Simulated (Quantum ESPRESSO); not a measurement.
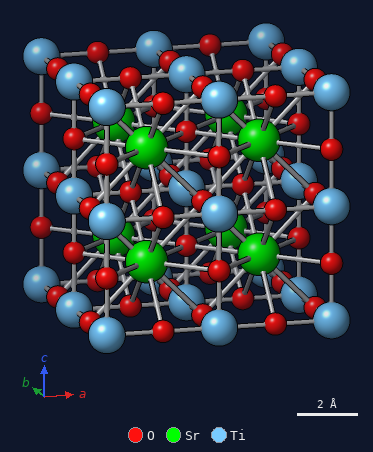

A crystal of SrTiO3 (a generated structure, set up in Pm-3m), before the relaxation. Style: ball-and-stick. Shown: the cell of the calculation, repeated 2 × 2 × 2 with one cell outlined, slightly off an axis.

The run lets cell and atoms move.

All numbers below come from Kohn-Sham DFT of a periodic cell, PBEsol, PseudoDojo 0.4.1 SR PBEsol standard in Quantum ESPRESSO 7.5.

Input
```
&CONTROL
  calculation = 'vc-relax'
  prefix = 'pwscf'
  outdir = './tmp'
  pseudo_dir = './pseudo'
  tprnfor = .true.
  tstress = .true.
  disk_io = 'low'
  nstep = 40
  forc_conv_thr = 0.0004
  etot_conv_thr = 1d-05
/
&SYSTEM
  ibrav = 0
  nat = 5
  ntyp = 3
  ecutwfc = 84
  nbnd = 28
  occupations = 'fixed'
/
&ELECTRONS
  conv_thr = 1d-09
  electron_maxstep = 120
  mixing_beta = 0.5
/
&IONS
  ion_dynamics = 'bfgs'
/
&CELL
  cell_dynamics = 'bfgs'
  press = 60
  press_conv_thr = 0.3
/
ATOMIC_SPECIES
O     15.9990 O.upf
Sr    87.6200 Sr.upf
Ti    47.8670 Ti.upf
CELL_PARAMETERS angstrom
   3.9050000000    0.0000000000    0.0000000000
   0.0000000000    3.9050000000    0.0000000000
   0.0000000000    0.0000000000    3.9050000000
ATOMIC_POSITIONS crystal
O      0.5000000000    0.0000000000    0.0000000000
O      0.0000000000    0.5000000000    0.0000000000
O      0.0000000000    0.0000000000    0.5000000000
Sr     0.5000000000    0.5000000000    0.5000000000
Ti     0.0000000000    0.0000000000    0.0000000000
K_POINTS automatic
9 9 9 0 0 0
```

Command:
```bash
OMP_NUM_THREADS=1 pw.x -in pw.in > pw.out
```

Q: What does the optimiser find from here?

A: No atom moves by more than 0.005 Å relative to the cell. The volume changes by −4.2 %, with a = b = c 3.905 → 3.849 Å (−1.4 %). Among the contacts that change: Sr–Ti 3.382 → 3.334 Å, O–Sr 2.761 → 2.722 Å, O–Ti 1.952 → 1.925 Å. The space group stays Pm-3m (No. 221). After 2 geometry steps the energy has risen by 5.2 meV per atom. With the target pressure of 6 GPa, the enthalpy E + pV changes by −13.6 meV per atom. All forces vanish by symmetry, so only the cell relaxes. Pressure: −2.38 GPa at the start and 6.01 GPa at the end. Cost: 3.6 min on 1 thread of Intel(R) Xeon(R) Platinum 8375C CPU @ 2.90GHz (Ice Lake) (shared host), peak memory 0.15 GiB.

After the run, drawn alike:

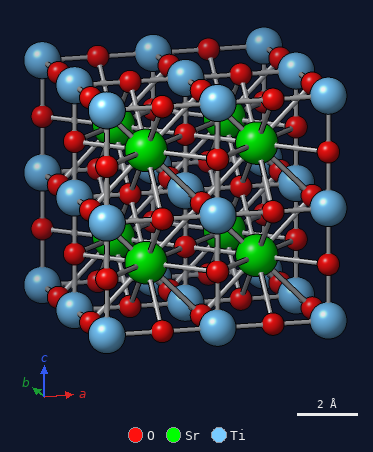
